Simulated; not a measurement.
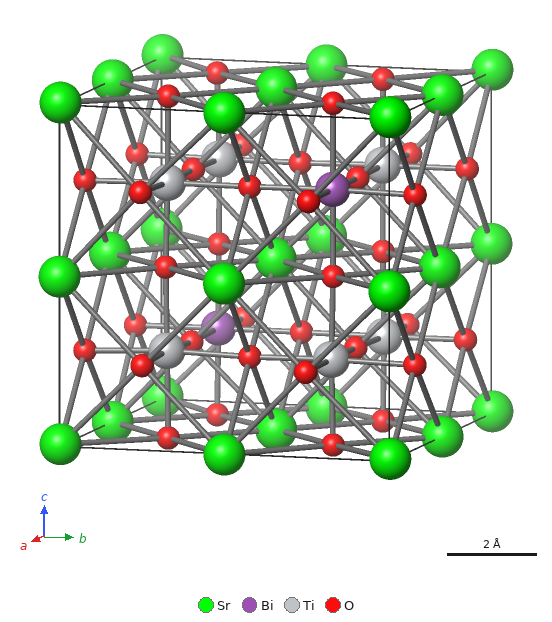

**Figure 1.** The input geometry (ball-and-stick view of the cell of the calculation, seen slightly off an axis).

## Sr$_{8}$Bi$_{2}$Ti$_{6}$O$_{24}$: geometry relaxation (part 1 of 2)

The run: geometry relaxation of Sr$_{8}$Bi$_{2}$Ti$_{6}$O$_{24}$ (defect cell, 40 atoms in the cell). Method and program: DFT, PBEsol, PAW, plane waves.

Input:
```yaml
crystal:
  lattice:
    - [7.782821, 0.000000, 0.000000]
    - [0.000000, 7.782821, 0.000000]
    - [0.000000, 0.000000, 7.782821]
  atoms:
    - { symbol: Sr, position: [0.997960, 0.002639, 0.006503] }
    - { symbol: Sr, position: [0.002026, 0.001000, 0.497413] }
    - { symbol: Sr, position: [0.005941, 0.502003, 0.998811] }
    - { symbol: Sr, position: [0.001896, 0.499611, 0.498365] }
    - { symbol: Sr, position: [0.499025, 0.006533, 0.002620] }
    - { symbol: Sr, position: [0.498800, 0.997935, 0.497527] }
    - { symbol: Sr, position: [0.494979, 0.500842, 0.000847] }
    - { symbol: Sr, position: [0.498288, 0.500242, 0.500712] }
    - { symbol: Bi, position: [0.248419, 0.249423, 0.252746] }
    - { symbol: Bi, position: [0.747523, 0.750716, 0.749746] }
    - { symbol: Ti, position: [0.249238, 0.252896, 0.748010] }
    - { symbol: Ti, position: [0.243703, 0.750516, 0.249270] }
    - { symbol: Ti, position: [0.248996, 0.747835, 0.750863] }
    - { symbol: Ti, position: [0.751767, 0.249393, 0.256986] }
    - { symbol: Ti, position: [0.744650, 0.248798, 0.747798] }
    - { symbol: Ti, position: [0.749300, 0.746960, 0.252168] }
    - { symbol: O, position: [0.247146, 0.245062, 0.998884] }
    - { symbol: O, position: [0.249859, 0.251241, 0.499392] }
    - { symbol: O, position: [0.251789, 0.749145, 0.002981] }
    - { symbol: O, position: [0.251627, 0.748735, 0.498944] }
    - { symbol: O, position: [0.748579, 0.251941, 0.001061] }
    - { symbol: O, position: [0.750185, 0.244746, 0.500930] }
    - { symbol: O, position: [0.750186, 0.752113, 0.002193] }
    - { symbol: O, position: [0.751476, 0.752668, 0.495752] }
    - { symbol: O, position: [0.001285, 0.251012, 0.247889] }
    - { symbol: O, position: [0.004308, 0.246802, 0.754903] }
    - { symbol: O, position: [0.004256, 0.748025, 0.250010] }
    - { symbol: O, position: [0.999969, 0.755193, 0.749480] }
    - { symbol: O, position: [0.503336, 0.247357, 0.247503] }
    - { symbol: O, position: [0.501139, 0.251667, 0.752388] }
    - { symbol: O, position: [0.499463, 0.743700, 0.251497] }
    - { symbol: O, position: [0.500932, 0.750573, 0.748799] }
    - { symbol: O, position: [0.247264, 0.998095, 0.250420] }
    - { symbol: O, position: [0.250800, 0.004252, 0.751698] }
    - { symbol: O, position: [0.247948, 0.501689, 0.251627] }
    - { symbol: O, position: [0.254035, 0.499772, 0.748326] }
    - { symbol: O, position: [0.748241, 0.999643, 0.246352] }
    - { symbol: O, position: [0.749974, 0.000762, 0.744451] }
    - { symbol: O, position: [0.753467, 0.501296, 0.249626] }
    - { symbol: O, position: [0.749831, 0.499989, 0.747326] }
  symmetry: { detect: false }
kpoints:
  mp_grid: { grid: [1, 1, 1], shift: [0.25, 0.25, 0.25] }
hamiltonian:
  xc: pbesol
scf:
  occupations: { method: fermi_dirac, width: 0.01 }
relax:
  f_tol: 0.03
  max_steps: 80
  escape_saddle: false
  adjacent_minimum: "off"
output:
  forces: true
  eigenvalues: true
  populations: true
```

Machine: 8 threads of Intel Xeon, 14 GiB of memory available, shared host.

Launch command:
```bash
dft run in.yaml --threads 8 --pin off --max-ram 13300MiB --runs-dir r --events-out ev --progress --plain
```

Output:
```
Pseudopotentials: kind: paw
Functional definition: PBEsol
  exchange = pbesol_x
  correlation = pbesol_c
Crystal: 40 atoms, lattice volume = 471.423 Å³
Basis set: ecut = 420 eV, 9171 PW (Γ), exchange–correlation on 108×108×108 points (8 copies of the dense FFT grid, shifted against one another)
Bands: 203, of which v1, the nominal top of the filled ones, is band 163 counted from 1 (162 counted from 0)
Symmetry: 1 space group operations
k-points: 1
Non-local potential: Sr, projectors of the file, l = 0: 3, l = 1: 2, l = 2: 2
Non-local potential: Bi, projectors of the file, l = 0: 2, l = 1: 2, l = 2: 2, l = 3: 2
Non-local potential: Ti, projectors of the file, l = 0: 3, l = 1: 2, l = 2: 3, l = 3: 1
Non-local potential: O, projectors of the file, l = 0: 2, l = 1: 2, l = 2: 1
PAW form: soft (Blöchl's): semilocal exchange-correlation on the pseudo side does not see the compensation charge
PAW frozen core: Sr, regenerated for the run's functional, and the local potential with it (the file was generated under x = pbe(κ = 0.804, μ = 0.2195149727645171), c = pbe(β = 0.06672455060314922))
PAW frozen core: Bi, regenerated for the run's functional, and the local potential with it (the file was generated under x = pbe(κ = 0.804, μ = 0.2195149727645171), c = pbe(β = 0.06672455060314922))
PAW frozen core: Ti, regenerated for the run's functional, and the local potential with it (the file was generated under x = pbe(κ = 0.804, μ = 0.2195149727645171), c = pbe(β = 0.06672455060314922))
PAW frozen core: O, regenerated for the run's functional, and the local potential with it (the file was generated under x = pbe(κ = 0.804, μ = 0.2195149727645171), c = pbe(β = 0.06672455060314922))
PAW one-centre angular grid: Sr, 110 points (default); XC on 64 Gauss nodes
PAW one-centre angular grid: Bi, 590 points (default); XC on 64 Gauss nodes
PAW one-centre angular grid: Ti, 590 points (default); XC on 64 Gauss nodes
PAW one-centre angular grid: O, 110 points (default); XC on 64 Gauss nodes
Initial density: superposition of atomic densities (neutral atoms: chi_scale 0, normalization atom), corrected by the library's trained network
Initial wavefunctions: pseudopotential atomic-orbital guess
Functional: x = pbesol(κ = 0.804, μ = 0.12345679012345678), c = pbesol(β = 0.046)
SCF iter   1: F=—  HF=-80772.690515 eV  |F-HF|=—  |Δ(HF+E_count)|=         —  Δρ=2.43e-2  dr2=2.64e0  ethr=1.77e-3  ⟨swp⟩=7.0  Hψ=909  notcnv=0  defer=16
preconditioner: auto → Resta (q_TF=auto, 2.566 Å⁻¹)  ε∞=4.8  [insulator: Δε(μ)=0.101 eV  Ē_g=14.116 eV  σ=0.010 eV  W_gap=0.99  n_scr=146 (ndim 8)  ℏωp=27.7 eV  f_vac=0.000  D(μ)=2.60/eV (n_scr^D=6)  ε∞_Penn≈4.8]
SCF iter   2: F=—  HF=-80772.218847 eV  |F-HF|=—  |Δ(HF+E_count)|=   4.72e-1  Δρ=8.01e-3  dr2=3.93e-1  ethr=8.09e-4  ⟨swp⟩=3.0  Hψ=317  notcnv=0  defer=27
SCF iter   3: F=—  HF=-80772.155638 eV  |F-HF|=—  |Δ(HF+E_count)|=   6.32e-2  Δρ=2.81e-3  dr2=4.18e-2  ethr=1.21e-4  ⟨swp⟩=3.0  Hψ=261  notcnv=0  defer=27
SCF iter   4: F=—  HF=-80772.153416 eV  |F-HF|=—  |Δ(HF+E_count)|=   2.22e-3  Δρ=3.58e-3  dr2=5.66e-2  ethr=1.28e-5  ⟨swp⟩=3.0  Hψ=361  notcnv=0  defer=27
SCF iter   5: F=—  HF=-80772.149700 eV  |F-HF|=—  |Δ(HF+E_count)|=   3.72e-3  Δρ=7.30e-4  dr2=2.06e-3  ethr=1.28e-5  ⟨swp⟩=2.0  Hψ=190  notcnv=0  defer=27
SCF iter   6: F=—  HF=-80772.149113 eV  |F-HF|=—  |Δ(HF+E_count)|=   5.87e-4  Δρ=2.42e-4  dr2=2.14e-4  ethr=6.31e-7  ⟨swp⟩=1.0  Hψ=203  notcnv=0  defer=27
SCF iter   7: F=—  HF=-80772.149104 eV  |F-HF|=—  |Δ(HF+E_count)|=   8.29e-6  Δρ=9.18e-5  dr2=3.00e-5  ethr=6.56e-8  ⟨swp⟩=2.0  Hψ=248  notcnv=0  defer=27
SCF iter   8: F=-80772.149099 eV  HF=-80772.149104 eV  |F-HF|=5.61e-6  |Δ(HF+E_count)|=   8.63e-8  Δρ=3.34e-5  dr2=7.02e-6  ethr=6.90e-9  ⟨swp⟩=16.0  Hψ=1169  notcnv=0
SCF 1 converged in 8 iterations: F = -80772.149099 eV  dr2 = 7.02e-6
  greatest PAW one-centre occupation: 0.999 electrons in one spin orbital (limit 2), on the Ti atom at site 11 (counted from 0), in its partial waves of l = 0
relax step   1: F+E_penalty+E_count = -80772.14909870 eV  Δ(F+E_penalty+E_count) = +0.000e0 eV  max|allowed force component| = 3.489e0 eV/Å  Δτ_max = 0.0000 Å  (8 SCF iters, dr2 threshold 2.25e-5 eV, accepted)
Initial density: handed on by an earlier stage of this run
Initial wavefunctions: those handed on with the density
iter 1 solved again at ethr=2.22e-3 eV; its pass at ethr=3.10e-3 eV (dr2=7.25e0 eV) is discarded
SCF iter   1: F=—  HF=-80774.496261 eV  |F-HF|=—  |Δ(HF+E_count)|=         —  Δρ=2.43e-2  dr2=7.24e0  ethr=2.22e-3  ⟨swp⟩=2.0  Hψ=715  notcnv=0  defer=30
preconditioner: auto → Resta (q_TF=auto, 2.566 Å⁻¹)  ε∞=4.7  [insulator: Δε(μ)=0.590 eV  Ē_g=14.369 eV  σ=0.010 eV  W_gap=1.00  n_scr=146 (ndim 8)  ℏωp=27.7 eV  f_vac=0.000  D(μ)=0.00/eV (n_scr^D=0)  ε∞_Penn≈4.7]
SCF iter   2: F=—  HF=-80773.593228 eV  |F-HF|=—  |Δ(HF+E_count)|=   9.03e-1  Δρ=1.85e-2  dr2=3.26e0  ethr=2.22e-3  ⟨swp⟩=3.0  Hψ=182  notcnv=0  defer=30
SCF iter   3: F=—  HF=-80773.529453 eV  |F-HF|=—  |Δ(HF+E_count)|=   6.38e-2  Δρ=1.18e-2  dr2=2.06e0  ethr=9.99e-4  ⟨swp⟩=1.0  Hψ=234  notcnv=0  defer=33
SCF iter   4: F=—  HF=-80773.393372 eV  |F-HF|=—  |Δ(HF+E_count)|=   1.36e-1  Δρ=6.79e-3  dr2=5.35e-1  ethr=6.32e-4  ⟨swp⟩=2.0  Hψ=178  notcnv=0  defer=33
SCF iter   5: F=—  HF=-80773.376968 eV  |F-HF|=—  |Δ(HF+E_count)|=   1.64e-2  Δρ=3.72e-3  dr2=1.53e-1  ethr=1.64e-4  ⟨swp⟩=1.0  Hψ=170  notcnv=0  defer=33
SCF iter   6: F=—  HF=-80773.369864 eV  |F-HF|=—  |Δ(HF+E_count)|=   7.10e-3  Δρ=6.42e-4  dr2=3.36e-3  ethr=4.71e-5  ⟨swp⟩=2.0  Hψ=176  notcnv=0  defer=33
SCF iter   7: F=—  HF=-80773.368656 eV  |F-HF|=—  |Δ(HF+E_count)|=   1.21e-3  Δρ=5.68e-4  dr2=2.99e-3  ethr=1.03e-6  ⟨swp⟩=2.0  Hψ=300  notcnv=0  defer=33
SCF iter   8: F=—  HF=-80773.368525 eV  |F-HF|=—  |Δ(HF+E_count)|=   1.30e-4  Δρ=3.61e-4  dr2=1.57e-3  ethr=9.18e-7  ⟨swp⟩=1.0  Hψ=170  notcnv=0  defer=33
SCF iter   9: F=-80773.368432 eV  HF=-80773.368482 eV  |F-HF|=4.98e-5  |Δ(HF+E_count)|=   4.35e-5  Δρ=6.94e-5  dr2=5.33e-5  ethr=3.07e-8  ⟨swp⟩=13.0  Hψ=1090  notcnv=0
relax step   2: F+E_penalty+E_count = -80773.36843217 eV  Δ(F+E_penalty+E_count) = -1.219e0 eV  max|allowed force component| = 2.193e0 eV/Å  Δτ_max = 0.1851 Å  (9 SCF iters, dr2 threshold 1.00e-4 eV, accepted)
preconditioner: auto → Resta (q_TF=auto, 2.566 Å⁻¹)  ε∞=4.8  [insulator: Δε(μ)=0.195 eV  Ē_g=14.238 eV  σ=0.010 eV  W_gap=1.00  n_scr=146 (ndim 8)  ℏωp=27.7 eV  f_vac=0.000  D(μ)=0.02/eV (n_scr^D=0)  ε∞_Penn≈4.8]
relax step   3: F+E_penalty+E_count = -80773.77768730 eV  Δ(F+E_penalty+E_count) = -4.093e-1 eV  max|allowed force component| = 1.358e0 eV/Å  Δτ_max = 0.2000 Å  (11 SCF iters, dr2 threshold 1.00e-4 eV, accepted)
preconditioner: auto → Resta (q_TF=auto, 2.566 Å⁻¹)  ε∞=4.8  [insulator: Δε(μ)=0.073 eV  Ē_g=14.220 eV  σ=0.010 eV  W_gap=0.95  n_scr=146 (ndim 8)  ℏωp=27.7 eV  f_vac=0.000  D(μ)=9.84/eV (n_scr^D=56)  ε∞_Penn≈4.8]
relax step   4: F+E_penalty+E_count = -80774.21280706 eV  Δ(F+E_penalty+E_count) = -4.351e-1 eV  max|allowed force component| = 4.767e-1 eV/Å  Δτ_max = 0.0928 Å  (6 SCF iters, dr2 threshold 1.00e-4 eV, accepted)
preconditioner: auto → Resta (q_TF=auto, 2.566 Å⁻¹)  ε∞=4.8  [insulator: Δε(μ)=0.620 eV  Ē_g=14.223 eV  σ=0.010 eV  W_gap=1.00  n_scr=146 (ndim 8)  ℏωp=27.7 eV  f_vac=0.000  D(μ)=0.00/eV (n_scr^D=0)  ε∞_Penn≈4.8]
relax step   5: F+E_penalty+E_count = -80774.32523093 eV  Δ(F+E_penalty+E_count) = -1.124e-1 eV  max|allowed force component| = 1.406e0 eV/Å  Δτ_max = 0.2000 Å  (12 SCF iters, dr2 threshold 2.80e-5 eV, accepted)
preconditioner: auto → Resta (q_TF=auto, 2.566 Å⁻¹)  ε∞=4.8  [insulator: Δε(μ)=0.201 eV  Ē_g=14.215 eV  σ=0.010 eV  W_gap=1.00  n_scr=146 (ndim 8)  ℏωp=27.7 eV  f_vac=0.000  D(μ)=0.02/eV (n_scr^D=0)  ε∞_Penn≈4.8]
relax step   6: F+E_penalty+E_count = -80774.50727840 eV  Δ(F+E_penalty+E_count) = -1.820e-1 eV  max|allowed force component| = 8.265e-1 eV/Å  Δτ_max = 0.0452 Å  (12 SCF iters, dr2 threshold 1.00e-4 eV, accepted)
preconditioner: auto → Resta (q_TF=auto, 2.566 Å⁻¹)  ε∞=4.8  [insulator: Δε(μ)=1.265 eV  Ē_g=14.170 eV  σ=0.010 eV  W_gap=1.00  n_scr=146 (ndim 8)  ℏωp=27.7 eV  f_vac=0.000  D(μ)=0.00/eV (n_scr^D=0)  ε∞_Penn≈4.8]
relax step   7: F+E_penalty+E_count = -80775.03387802 eV  Δ(F+E_penalty+E_count) = -5.266e-1 eV  max|allowed force component| = 8.049e-1 eV/Å  Δτ_max = 0.2000 Å  (6 SCF iters, dr2 threshold 1.00e-4 eV, accepted)
preconditioner: auto → Resta (q_TF=auto, 2.566 Å⁻¹)  ε∞=4.9  [insulator: Δε(μ)=1.192 eV  Ē_g=14.095 eV  σ=0.010 eV  W_gap=1.00  n_scr=146 (ndim 8)  ℏωp=27.7 eV  f_vac=0.000  D(μ)=0.00/eV (n_scr^D=0)  ε∞_Penn≈4.9]
relax step   8: F+E_penalty+E_count = -80775.32912796 eV  Δ(F+E_penalty+E_count) = -2.952e-1 eV  max|allowed force component| = 1.635e0 eV/Å  Δτ_max = 0.1952 Å  (6 SCF iters, dr2 threshold 1.00e-4 eV, accepted)
preconditioner: auto → Resta (q_TF=auto, 2.566 Å⁻¹)  ε∞=4.9  [insulator: Δε(μ)=0.828 eV  Ē_g=14.063 eV  σ=0.010 eV  W_gap=1.00  n_scr=146 (ndim 8)  ℏωp=27.7 eV  f_vac=0.000  D(μ)=0.00/eV (n_scr^D=0)  ε∞_Penn≈4.9]
relax step   9: F+E_penalty+E_count = -80775.63459542 eV  Δ(F+E_penalty+E_count) = -3.055e-1 eV  max|allowed force component| = 6.546e-1 eV/Å  Δτ_max = 0.0981 Å  (6 SCF iters, dr2 threshold 1.00e-4 eV, accepted)
preconditioner: auto → Resta (q_TF=auto, 2.566 Å⁻¹)  ε∞=4.9  [insulator: Δε(μ)=1.143 eV  Ē_g=14.021 eV  σ=0.010 eV  W_gap=1.00  n_scr=146 (ndim 8)  ℏωp=27.7 eV  f_vac=0.000  D(μ)=0.00/eV (n_scr^D=0)  ε∞_Penn≈4.9]
relax step  10: F+E_penalty+E_count = -80775.82371344 eV  Δ(F+E_penalty+E_count) = -1.891e-1 eV  max|allowed force component| = 4.288e-1 eV/Å  Δτ_max = 0.1305 Å  (6 SCF iters, dr2 threshold 6.87e-5 eV, accepted)
preconditioner: auto → Resta (q_TF=auto, 2.566 Å⁻¹)  ε∞=4.9  [insulator: Δε(μ)=0.667 eV  Ē_g=14.029 eV  σ=0.010 eV  W_gap=1.00  n_scr=146 (ndim 8)  ℏωp=27.7 eV  f_vac=0.000  D(μ)=0.00/eV (n_scr^D=0)  ε∞_Penn≈4.9]
relax step  11: F+E_penalty+E_count = -80776.04150750 eV  Δ(F+E_penalty+E_count) = -2.178e-1 eV  max|allowed force component| = 7.136e-1 eV/Å  Δτ_max = 0.2000 Å  (6 SCF iters, dr2 threshold 2.95e-5 eV, accepted)
preconditioner: auto → Resta (q_TF=auto, 2.566 Å⁻¹)  ε∞=4.9  [insulator: Δε(μ)=1.127 eV  Ē_g=14.040 eV  σ=0.010 eV  W_gap=1.00  n_scr=146 (ndim 8)  ℏωp=27.7 eV  f_vac=0.000  D(μ)=0.00/eV (n_scr^D=0)  ε∞_Penn≈4.9]
relax step  12: F+E_penalty+E_count = -80776.15606216 eV  Δ(F+E_penalty+E_count) = -1.146e-1 eV  max|allowed force component| = 6.052e-1 eV/Å  Δτ_max = 0.2000 Å  (6 SCF iters, dr2 threshold 1.00e-4 eV, accepted)
preconditioner: auto → Resta (q_TF=auto, 2.566 Å⁻¹)  ε∞=4.9  [insulator: Δε(μ)=0.040 eV  Ē_g=13.980 eV  σ=0.010 eV  W_gap=0.76  n_scr=146 (ndim 8)  ℏωp=27.7 eV  f_vac=0.000  D(μ)=41.74/eV (n_scr^D=484)  ε∞_Penn≈4.9]
relax step  13: F+E_penalty+E_count = -80775.99428251 eV  Δ(F+E_penalty+E_count) = +1.618e-1 eV  max|allowed force component| = 1.122e0 eV/Å  Δτ_max = 0.2000 Å  (9 SCF iters, dr2 threshold 1.00e-4 eV, rejected (line search))
preconditioner: auto → Resta (q_TF=auto, 2.566 Å⁻¹)  ε∞=4.9  [insulator: Δε(μ)=0.658 eV  Ē_g=14.033 eV  σ=0.010 eV  W_gap=1.00  n_scr=146 (ndim 8)  ℏωp=27.7 eV  f_vac=0.000  D(μ)=0.00/eV (n_scr^D=0)  ε∞_Penn≈4.9]
relax step  14: F+E_penalty+E_count = -80776.24436363 eV  Δ(F+E_penalty+E_count) = -8.830e-2 eV  max|allowed force component| = 6.717e-1 eV/Å  Δτ_max = 0.1000 Å  (7 SCF iters, accepted)
preconditioner: auto → Resta (q_TF=auto, 2.566 Å⁻¹)  ε∞=4.9  [insulator: Δε(μ)=0.713 eV  Ē_g=14.030 eV  σ=0.010 eV  W_gap=1.00  n_scr=146 (ndim 8)  ℏωp=27.7 eV  f_vac=0.000  D(μ)=0.00/eV (n_scr^D=0)  ε∞_Penn≈4.9]
relax step  15: F+E_penalty+E_count = -80776.28167166 eV  Δ(F+E_penalty+E_count) = -3.731e-2 eV  max|allowed force component| = 1.501e-1 eV/Å  Δτ_max = 0.0465 Å  (6 SCF iters, dr2 threshold 1.00e-4 eV, accepted)
preconditioner: auto → Resta (q_TF=auto, 2.566 Å⁻¹)  ε∞=4.9  [insulator: Δε(μ)=0.700 eV  Ē_g=14.029 eV  σ=0.010 eV  W_gap=1.00  n_scr=146 (ndim 8)  ℏωp=27.7 eV  f_vac=0.000  D(μ)=0.00/eV (n_scr^D=0)  ε∞_Penn≈4.9]
relax step  16: F+E_penalty+E_count = -80776.28366792 eV  Δ(F+E_penalty+E_count) = -1.996e-3 eV  max|allowed force component| = 1.654e-1 eV/Å  Δτ_max = 0.0299 Å  (6 SCF iters, dr2 threshold 1.41e-6 eV, accepted)
preconditioner: auto → Resta (q_TF=auto, 2.566 Å⁻¹)  ε∞=4.9  [insulator: Δε(μ)=0.794 eV  Ē_g=14.045 eV  σ=0.010 eV  W_gap=1.00  n_scr=146 (ndim 8)  ℏωp=27.7 eV  f_vac=0.000  D(μ)=0.00/eV (n_scr^D=0)  ε∞_Penn≈4.9]
relax step  17: F+E_penalty+E_count = -80776.28787435 eV  Δ(F+E_penalty+E_count) = -4.206e-3 eV  max|allowed force component| = 1.219e-1 eV/Å  Δτ_max = 0.0812 Å  (6 SCF iters, dr2 threshold 1.71e-6 eV, accepted)
preconditioner: auto → Resta (q_TF=auto, 2.566 Å⁻¹)  ε∞=4.9  [insulator: Δε(μ)=0.797 eV  Ē_g=14.040 eV  σ=0.010 eV  W_gap=1.00  n_scr=146 (ndim 8)  ℏωp=27.7 eV  f_vac=0.000  D(μ)=0.00/eV (n_scr^D=0)  ε∞_Penn≈4.9]
```

Timing: the PBEsol relaxation behind this (40 atoms in its input) needed 32 s of wall time on 8 threads of Intel Xeon 6975P-C. The machine was shared, so the time is rough. The program was a development build.
